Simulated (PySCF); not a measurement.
**EPR calculation, with input and output: GeNH2F**

The run: EPR calculation of GeNH2F, multiplicity 3. Method and program: UKS BHandHLYP, IGLO-III on F N, def2-TZVP-core on Ge, pcH-1 on H, non-relativistic, mean-field spin-orbit, GIAO (PySCF 2.14.0).

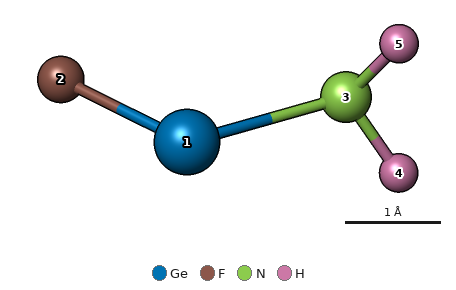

**Figure 1.** The structure as given in the input (ball-and-stick view, seen at an oblique angle; atoms are numbered from 1 in the order of the input). Sticks mark near contacts. Bond lengths as drawn: F–Ge 1.76 Å, Ge–N 1.87 Å and H–N 1.02 Å.

**Input file**
```
{"job": {"kind": "epr", "xc": "BHandHLYP"}, "charge": 0, "multiplicity": 3}
Ge    -0.862310     0.733927     0.200827
F     -0.778398     1.068773     1.925594
N      0.460982    -0.457906    -0.364896
H      1.114353    -0.053137    -1.035777
H      0.090322    -1.328481    -0.746452
```

The first line tells a small driver script what to run in PySCF; the rest is the geometry in Å.

Hardware: 1 CPU thread, shared host.

Launch command:
```bash
OMP_NUM_THREADS=1 python <driver script> task.json out
```

**What the program printed**
```
UKS, coarse grid
  cycle   1  E = -2232.63999071  |g| = 1.13e+00
  cycle   2  E = -2232.56516919  |g| = 8.84e-01
  cycle   3  E = -2232.72170954  |g| = 3.24e-01
  cycle   4  E = -2232.74889004  |g| = 5.62e-02
  cycle   5  E = -2232.74942081  |g| = 1.63e-02
  cycle   6  E = -2232.74951896  |g| = 6.29e-03
  cycle   7  E = -2232.74954057  |g| = 1.97e-03
  cycle   8  E = -2232.74954515  |g| = 8.50e-04
UKS, final grid
  cycle   1  E = -2232.74956398  |g| = 5.36e-04
  cycle   2  E = -2232.74956431  |g| = 7.38e-04
  cycle   3  E = -2232.74956456  |g| = 2.22e-04
  cycle   4  E = -2232.74956483  |g| = 1.12e-04
  cycle   5  E = -2232.74956486  |g| = 5.62e-05
  cycle   6  E = -2232.74956487  |g| = 3.12e-05
  cycle   7  E = -2232.74956487  |g| = 1.18e-05
E = -2232.74956487 Eh   <S^2> = 2.0133 (exact 2.0000)
g shifts (ppm)      1          2          3
  rmc          -207       -207       -207
  gc             48         28          1
  oz_so      -17792      -9620         11
  total      -17951      -9799       -196
hyperfine (MHz)  atom isotope    a_iso     a_fc   dipolar eigenvalues
    0  73Ge    -253.65    -257.78    -37.73      5.98     31.75
    1   19F     212.51     207.01   -153.75      6.09    147.66
    2   14N       8.15       8.16    -10.76     -9.64     20.41
    3    1H       3.40       3.41    -13.68     -2.94     16.61
    4    1H       3.17       3.18    -13.67     -2.95     16.61
zero-field splitting (cm-1)  D = -6.5861  E = -1.6491  (spin-spin -0.1455, spin-orbit -6.4478)
```

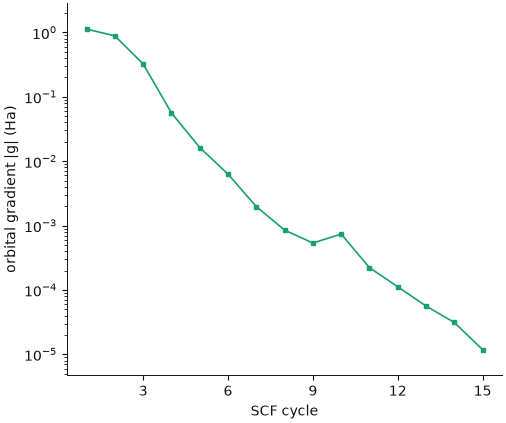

**Figure 2.** Convergence of the self-consistent field: orbital gradient |g| against the SCF cycle. All cycles printed in the log are drawn one after another.

**Summary**

```json
{"quantity": "outcome", "value": "converged"}
{"quantity": "total energy", "value": "−2232.749565 hartree"}
{"quantity": "⟨S²⟩", "value": "2.013"}
{"quantity": "isotropic g", "value": "1.9930"}
{"quantity": "wall time", "value": "50 s"}
{"quantity": "peak memory", "value": "0.69 GiB"}
```

Hardware: one thread of Arm Neoverse V2. The machine was shared with other jobs.
